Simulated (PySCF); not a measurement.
# CISD/STO-6G run of BH2I (SMILES [H]B([H])I)

Aim: the vertical singlet–triplet gap of BH2I at CISD/STO-6G, from 2 runs. Input form: a Python script.

The calculation is run with PySCF 2.14.0.

2 further runs of the same task are left out: 2 set aside as unsound or not needed.

**1. Starting point**

BH2I: 4 atoms, total charge 0, spin state singlet. SMILES: `[H]B([H])I`. The coordinates come from a GFN2-xTB relaxation.

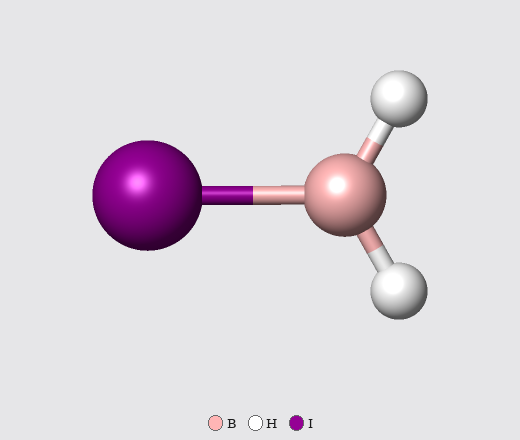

Viewed from a chosen angle; boron pink, hydrogen white, iodine purple.

**2. The energy at CISD/STO-6G**

run.py

```python
from pyscf import gto, ci

mol = gto.Mole()
mol.atom = 'B 0.120270 0.200400 0.009210; H 1.285620 0.164580 0.040540; H -0.456840 1.213900 0.007680; I -0.949040 -1.578880 -0.057440'
mol.spin = 0
mol.charge = 0
mol.basis = 'sto-6g'
mol.max_memory = 1860
mol.verbose = 3
mol.build()

mf = mol.RHF()
mf.conv_tol = 1e-10
mf.kernel()
if not mf.converged:
    mf = mf.newton().run(mf.mo_coeff, mf.mo_occ)

cisd = ci.CISD(mf, frozen=19)
cisd.kernel()
etot = cisd.e_tot
print(f'total energy: {etot:.8f} hartree')
```

Started as:

```bash
$ OMP_NUM_THREADS=1 python run.py
```

Standard output:

```text
converged SCF energy = -6911.419401841
E(RCISD) = -6911.478176025205  E_corr = -0.05877418420984415
total energy: -6911.47817603 hartree
```

It took 2.4 s on 1 thread of Arm Neoverse V1, shared host; peak memory 0.12 GiB.

**3. The triplet at the same level**

input.py

```python
from pyscf import gto, scf, ci

mol = gto.Mole()
mol.atom = '''
B        0.120270       0.200400       0.009210
H        1.285620       0.164580       0.040540
H       -0.456840       1.213900       0.007680
I       -0.949040      -1.578880      -0.057440
'''
mol.charge = 0
mol.verbose = 3
mol.spin = 2
mol.max_memory = 1860
mol.basis = 'sto-6g'
mol.build()

calc0 = scf.UHF(mol)
calc0.conv_tol = 1e-10
calc0.kernel()
if not calc0.converged:
    calc0 = calc0.newton().run(calc0.mo_coeff, calc0.mo_occ)

cisd = ci.CISD(calc0, frozen=19)
cisd.kernel()
energy = cisd.e_tot
print('Final energy', energy)
```

Started as:

```bash
$ OMP_NUM_THREADS=1 python input.py
```

Standard output:

```text
WARN: HOMO -0.0473664027059972 >= LUMO -0.477903890505576

converged SCF energy = -6911.24536020479  <S^2> = 2.0091636  2S+1 = 3.0061029
E(UCISD) = -6911.295590665133  E_corr = -0.05023046033894477
Final energy -6911.295590665133
```

It took 2.4 s on 1 thread of Arm Neoverse V1, shared host; peak memory 0.12 GiB.

**4. What came out**

Level: CISD/STO-6G, 19 core orbitals frozen.

| quantity | value |
| --- | --- |
| singlet: total energy | -6911.47818 Eh |
| singlet: dipole moment (Hartree–Fock density) | 1.24 D |
| singlet: HOMO energy (Hartree–Fock orbitals) | -7.88 eV |
| singlet: LUMO energy (Hartree–Fock orbitals) | 5.50 eV |
| singlet: HOMO–LUMO gap (Hartree–Fock orbitals) | 13.39 eV |
| singlet: correlation energy (19 core orbitals frozen) | -58.8 mEh |
| triplet: total energy | -6911.29559 Eh |
| triplet: dipole moment (Hartree–Fock density) | 4.22 D |
| triplet: HOMO energy (Hartree–Fock orbitals) (highest over α and β) | -4.17 eV |
| triplet: LUMO energy (Hartree–Fock orbitals) (lowest over α and β) | -0.50 eV |
| triplet: correlation energy (19 core orbitals frozen) | -50.2 mEh |
| triplet: ⟨S²⟩ of the reference determinant | 2.009 |
| vertical energy of the triplet above the singlet | 4.968 eV |

At this shape the triplet lies 4.97 eV (115 kcal/mol) above the singlet. In a minimal basis such a difference can be off by several eV, whatever the method. Relativity is left out (singlet) although the molecule holds a heavy atom. Relativity is left out (triplet) although the molecule holds a heavy atom.
